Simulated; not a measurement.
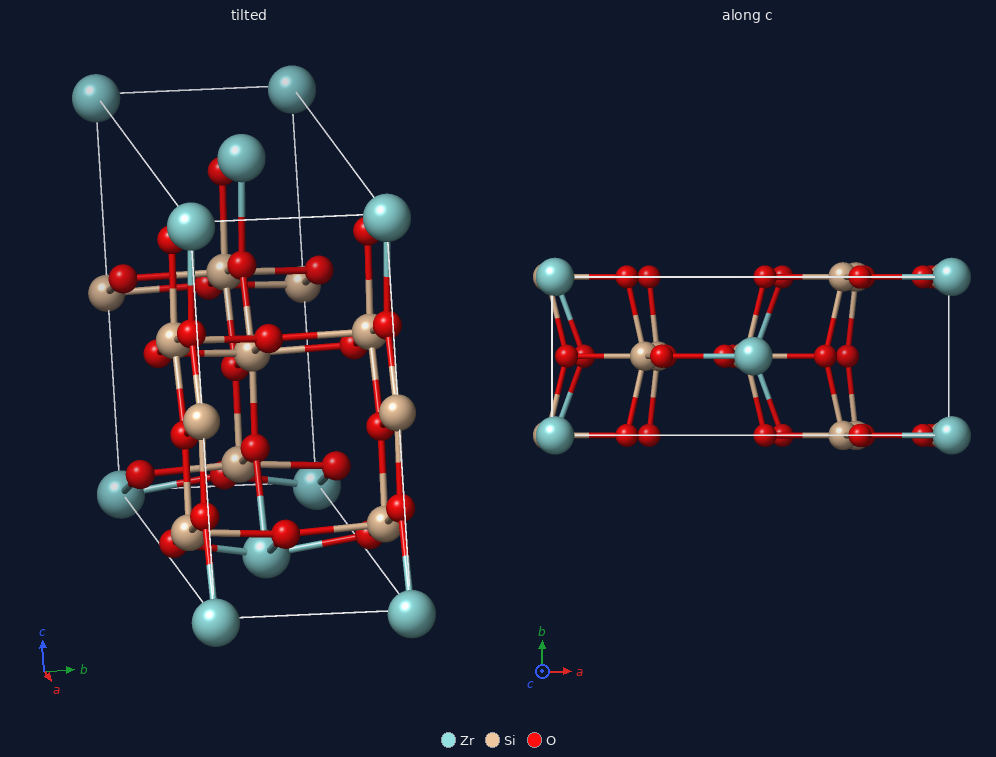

We look at a ball-and-stick model of the crystal slightly off an axis and along the c axis. The parallelepiped is the conventional unit cell.

ZrSi3O8, space group Cm (No. 8), a = 9.677 Å, b = 3.622 Å, c = 7.261 Å, α = 90.00°, β = 110.41°, γ = 90.00°. Its origin is a structure type filled with these elements by a generator (whether the compound takes this form wasn't checked). Earlier steps of the study, as a rule a relaxation of our own, may have changed the cell and positions, so they can lie some per cent off the listed ones. It went into a calculation with the program.

This one geometry was computed with an electronic-structure code (DFT, plane waves, PAW) at five levels of theory: HSE06, PBE, PBE0, PBE with spin-orbit coupling and r2SCAN. It was relaxed beforehand with r2SCAN.

Which level gives the highest pressure at this volume, and what does that say about its equilibrium volume?

Highest: PBE (6.6 GPa) and PBE with spin-orbit coupling (6.6 GPa), which points to the largest equilibrium volume. Lowest, with the smallest volume: HSE06 (-1.7 GPa) and PBE0 (-1.7 GPa). Levels within 0.5 GPa of each other can't be told apart.

How does the band gap change with the level of theory?

PBE with spin-orbit coupling: a gap of 4.05 eV, indirect; PBE: a gap of 4.07 eV, indirect; r2SCAN: a gap of 4.56 eV, indirect; HSE06: a gap of 5.74 eV, indirect; PBE0: a gap of 6.52 eV, indirect.

Collect the results in a table.

| level | cutoff (eV) | k-mesh of the run's cell | gap (eV) | pressure (GPa) |
| --- | --- | --- | --- | --- |
| HSE06 | 420 | 4×4×2 | 5.74 | -1.7 |
| PBE | 420 | 8×8×4 | 4.07 | 6.6 |
| PBE0 | 420 | 4×4×2 | 6.52 | -1.7 |
| PBE with spin-orbit coupling | 420 | 8×8×4 | 4.05 | 6.6 |
| r2SCAN | 500 | 8×8×4 | 4.56 | 0.0 |

Gaps are taken on the k-mesh, the band path or extra points of each run.

Cost: 5 timed runs behind this (inputs of 12 atoms) needed 7.5 to 70 s of wall time each (median 27 s), on one NVIDIA H100 GPU, with 2 threads of AMD EPYC 7R13 (Zen 3). Among them: r2SCAN single point, 7.5 s; PBE band structure, 11 s; HSE06 single point, 61 s; PBE0 single point, 70 s. This isn't a like-for-like benchmark. The hosts were shared with other jobs. The program was a development build.
